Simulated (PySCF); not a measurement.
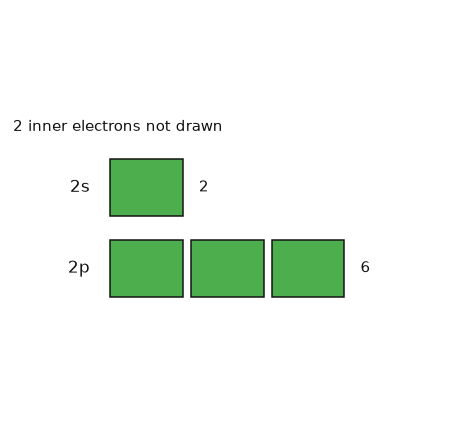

Figure 1. The outer shells of the nominal configuration: a box for each of the 2l + 1 orbitals, shaded by the share of the shell that is filled, with the electron count at the right.

**Atomic calculation for Al³⁺**

System: Al³⁺, configuration 1s2 2s2 2p6, multiplicity 1.
Method: unrestricted r2SCAN, STO-3G, non-relativistic, point nucleus (PySCF).

What the run reported:

- outcome: converged
- total energy: −237.594355 hartree
- kinetic energy: 231.980363 hartree
- SCF iterations: 4
- hardware: 1 thread of Arm Neoverse V1, 23 GiB of memory available, shared host

What is odd here:

The input is odd on purpose: minimal basis. The program ran to the end. Its numbers are those of this setting; this run alone doesn't show how far the oddity moves them.

The input:
```python
from pyscf import gto, scf, dft, mp, cc
import basis_set_exchange as bse
mol = gto.M(atom="Al 0 0 0", charge=3, spin=0, symmetry="D2h",
            basis=gto.basis.parse(bse.get_basis("STO-3G", elements=["Al"], fmt="nwchem", header=False)))
mf = dft.UKS(mol, xc="R2SCAN")
mf.irrep_nelec = {'Ag': (2, 2), 'B1u': (1, 1), 'B2u': (1, 1), 'B3u': (1, 1)}
mf.kernel()
```

The script is an equivalent of what the driver set up; the driver started from orbitals of its own, so the log can be shorter than this script's would be, and it computed the properties (radii, ⟨L²⟩, response) afterwards. It held the occupations shell by shell, which the script's counts by irreducible representation don't always enforce.

Launched within a batch (the task file carries these settings):
```bash
OMP_NUM_THREADS=1 python <driver script> TASK.json OUT
```

Log (extracts):
```
damping factor = 0
level_shift factor = 0
DIIS = <class 'pyscf.scf.diis.CDIIS'>
diis_start_cycle = 1
diis_space = 10
diis_damp = 0
SCF conv_tol = 1e-09
SCF conv_tol_grad = None
number electrons alpha = 5  beta = 5
XC functionals = R2SCAN
    J. W. Furness, A. D. Kaplan, J. Ning, J. P. Perdew, and J. Sun.,  J. Phys. Chem. Lett. 11, 8208-8215 (2020)
    J. W. Furness, A. D. Kaplan, J. Ning, J. P. Perdew, and J. Sun.,  J. Phys. Chem. Lett. 11, 9248-9248 (2020)
    J. W. Furness, A. D. Kaplan, J. Ning, J. P. Perdew, and J. Sun.,  J. Phys. Chem. Lett. 11, 8208-8215 (2020)
    J. W. Furness, A. D. Kaplan, J. Ning, J. P. Perdew, and J. Sun.,  J. Phys. Chem. Lett. 11, 9248-9248 (2020)
cycle= 1 E= -237.594339586548  delta_E= -0.000656  |g|= 0.00741  |ddm|= 0.0247
cycle= 2 E= -237.594354205903  delta_E= -1.46e-05  |g|= 0.00127  |ddm|= 0.0039
cycle= 3 E= -237.594354648772  delta_E= -4.43e-07  |g|= 5.54e-07  |ddm|= 0.000571
cycle= 4 E= -237.594354648772  delta_E= 8.53e-14  |g|= 1.37e-09  |ddm|= 2.42e-07
converged SCF energy = -237.594354648772  <S^2> = 1.7763568e-15  2S+1 = 1
```

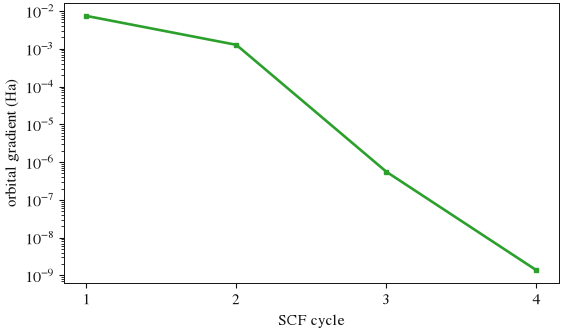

Figure 2. Convergence: orbital gradient against the SCF cycle. The residual falls at every step. It goes from 0.0074 to 1.4×10⁻⁹ in 4 steps.

The PySCF run behind this took 0.08 s of wall time on one thread of Arm Neoverse V1. The machine was shared, so the time is rough. Work shared with other runs, such as the integrals, isn't counted.
